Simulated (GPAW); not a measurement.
# Al chain with a Na atom on top of one atom: one junction, four ways to compute it

The conductance of an Al chain with a Na atom on top of one atom at zero bias, for electrons of each energy, on one geometry (GPAW), by PBE and DZP basis; PBE and SZP basis; PBE and SZ basis; revPBE and DZP basis. SZ, SZP and DZP are atomic-orbital bases of growing size. The atoms stand where they were built, without relaxation. Both spins are treated alike.

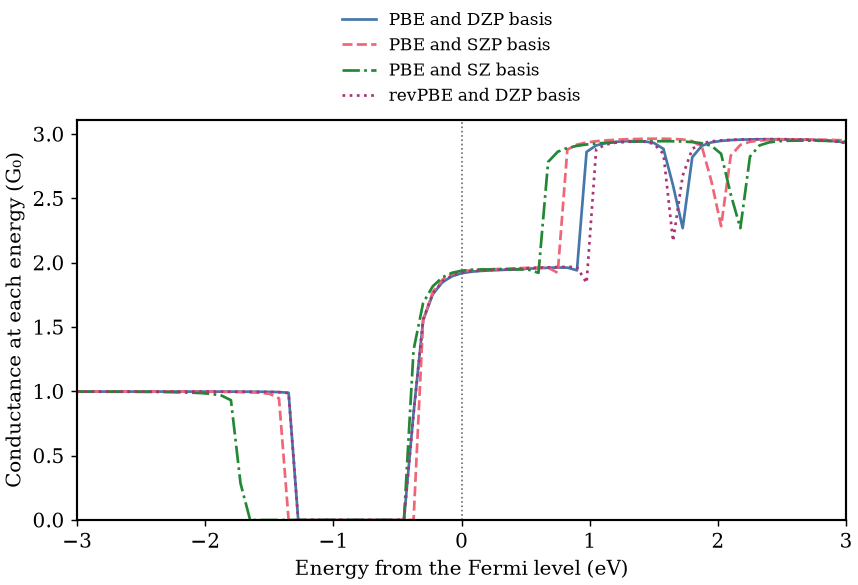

```
                 run  conductance at the Fermi level (G₀ = 2e²/h)
   PBE and DZP basis                                         1.92
   PBE and SZP basis                                         1.93
    PBE and SZ basis                                         1.94
revPBE and DZP basis                                         1.92
```

At the Fermi level the conductances lie within 2 % of each other. The largest difference from the first one anywhere in the window is 1.0 G₀. Peaks and dips narrower than the step between energies can be missed or misdrawn.

Measured cost of this study's runs, whether or not they are used above (GPAW, transmission, NaAl13, 14 atoms, k-mesh 1×1×3, transverse mesh 1×1), all on 1 thread of Intel Xeon Platinum 8259CL at 2.50GHz (Skylake/Cascade Lake), shared host:

| level | basis | wall time |
| --- | --- | --- |
| PBE, LCAO | dzp | 90 s |
| PBE, LCAO | szp(dzp) | 85 s |
| PBE, LCAO | sz(dzp) | 50 s |
| revPBE, LCAO | dzp | 92 s |
